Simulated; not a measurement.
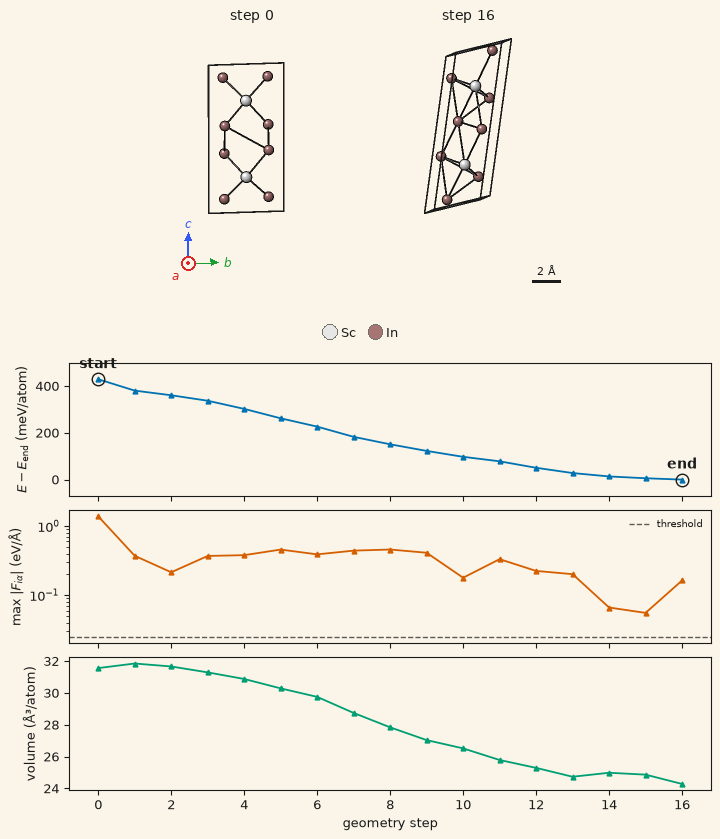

First and last geometry of a relaxation of solid ScIn4 (a generated structure, set up in P1) (coarse preliminary run), with the history of the run. The picture is a ball-and-stick view of the cell of the calculation, seen along the a axis.

Method: DFT PBE, scalar-relativistic, plane waves, PAW. Set-up: plane-wave cutoff 420 eV; k-point mesh 4 × 4 × 2; occupations gaussian; smearing width 0.2 eV; no spin polarisation; cell and atoms relaxed; force threshold 0.025 eV/Å; at most 60 steps.

### What do the curves and the structures tell?

The run was cut off at its time limit before the relaxation converged, so the last structure is only a point on the way. The largest move relative to the cell is that of an In atom, 1.62 Å roughly along [−3 1 −1]. Largest moves by element: In 1.62 Å, Sc 1.36 Å. The volume changes by −23.1 %, with a 5.364 → 5.691 Å (+6.1 %), b 5.476 → 4.264 Å (−22.1 %), c 10.760 → 11.504 Å (+6.9 %), α 88.2° → 68.3°, β 90.6° → 83.6°, γ 87.8° → 69.4°. Near-neighbour distances that change, for instance: In–In 6.464 → 3.230 Å, In–In 6.306 → 3.246 Å, In–In 6.234 → 3.346 Å, In–In 6.100 → 3.224 Å. Among the angles between lasting bonds that change: Sc–In–In 144.7° → 59.0°, Sc–In–In 138.7° → 58.7°, In–Sc–In 106.6° → 178.5°. The space group stays P1 (No. 1). Over 16 geometry steps the energy falls by 429 meV per atom. Largest force component: 1.4 eV/Å at the start, 0.16 eV/Å at the end. Pressure: 1.16 GPa at the start and 0.62 GPa at the end. Cost: 8.7 min on 1 thread of Intel(R) Xeon(R) Platinum 8488C (Sapphire Rapids), with other jobs on the host, peak memory 0.73 GiB.
